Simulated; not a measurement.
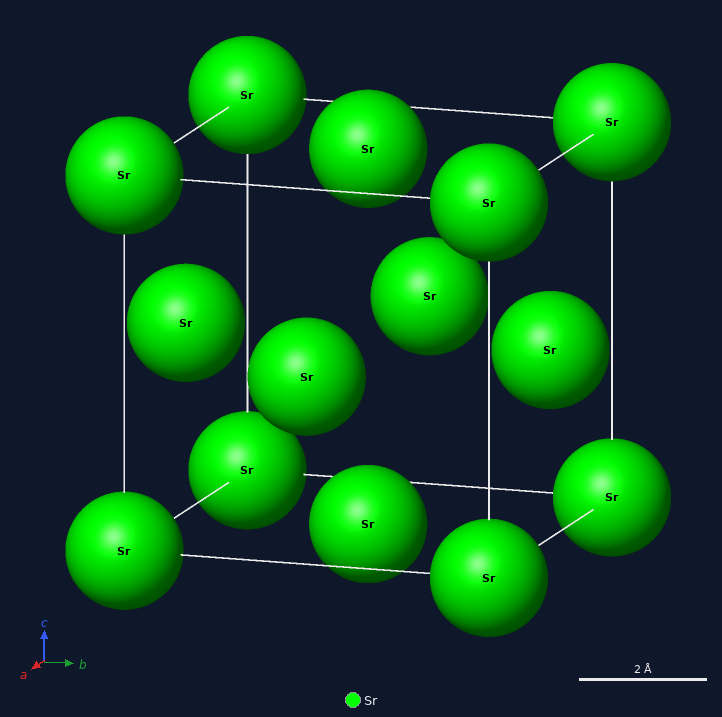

Structure drawing (spheres-only), viewed slightly off an axis. The lines enclose the conventional unit cell; boundary atoms appear with their images.

Sr, face-centred cubic (Cu type), space group Fm-3m (No. 225), a = 6.080 Å, b = 6.080 Å, c = 6.080 Å, α = 90.00°, β = 90.00°, γ = 90.00°. Its origin is the standard structure of this element. Earlier steps of the study may have refined or changed the cell and positions. It went into a calculation with the program.

This one geometry was computed with an electronic-structure code (DFT, plane waves, PAW) at three levels of theory: PBE, LDA and PBEsol.

**How does the band gap change with the level of theory?**

All levels give a metal.

**Collect the results in a table.**

| level | cutoff (eV) | k-mesh of the run's cell | gap (eV) | pressure (GPa) |
| --- | --- | --- | --- | --- |
| PBE | 420 | 12×12×12 | metal | -0.3 |
| LDA | 600 | 12×12×12 | metal | -1.6 |
| PBEsol | 600 | 12×12×12 | metal | -0.9 |

Gaps are taken on the k-mesh or band path of each run.

Wall times: PBEsol single point, 0.96 s on 4 threads; LDA single point, 1.3 s on 4 threads; PBE single point, 2.1 s on 2 threads. The processor wasn't recorded. The times give a sense of scale, and aren't a controlled comparison. The program was a development build.
